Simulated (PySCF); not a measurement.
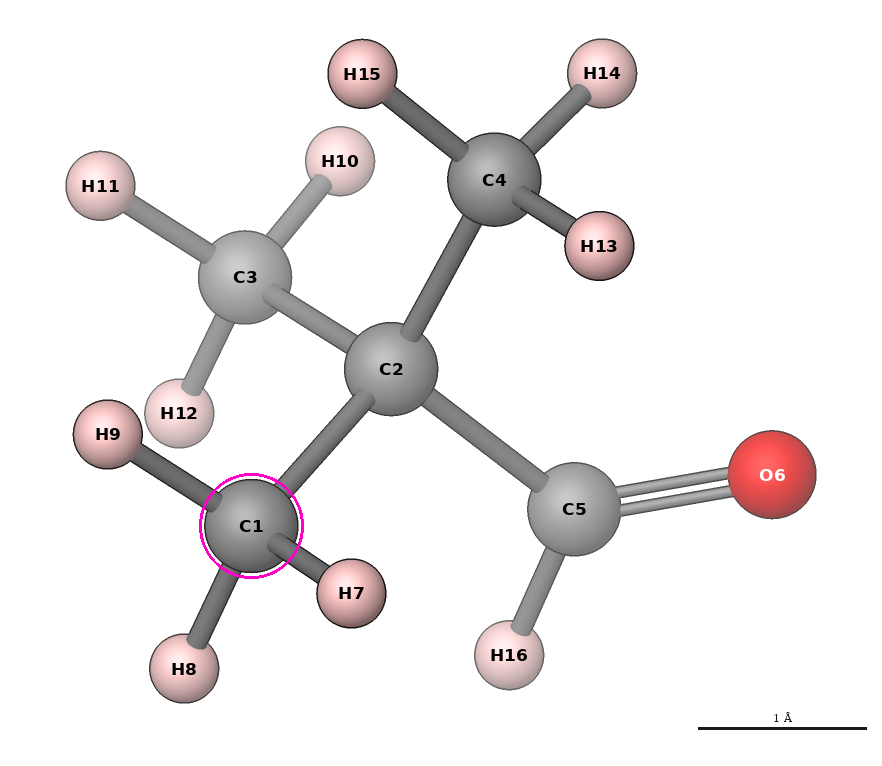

Orthographic view. Depth is shown by fading: the farther an atom, the more it takes the colour of the background. The computed structure is the end point of a PBE0-D3(BJ)/def2-SVP optimisation. No frequency run is at hand to confirm it as a minimum.

Name the neighbours of the circled atom.

Answer. The circled atom is C1; it is bonded to C2, H7, H8, H9.

Of C2 and C3, which is nearer the viewer?

Answer. C2; the bond to C3 points away from the viewer, so it looks shorter than its 1.53 Å.

What is the shortest path along bonds from the circled atom to H14?

Answer. C1–C2–C4–H14, 3 bonds; through space the two are 3.48 Å apart.

The PBE0-D3(BJ)/def2-SVP geometry optimisation behind this (16 atoms in its input) took 71 s (wall time) on one thread of Intel Xeon Platinum 8488C, with a peak memory of 0.6 GiB. The host was shared with other jobs, which can slow a run.
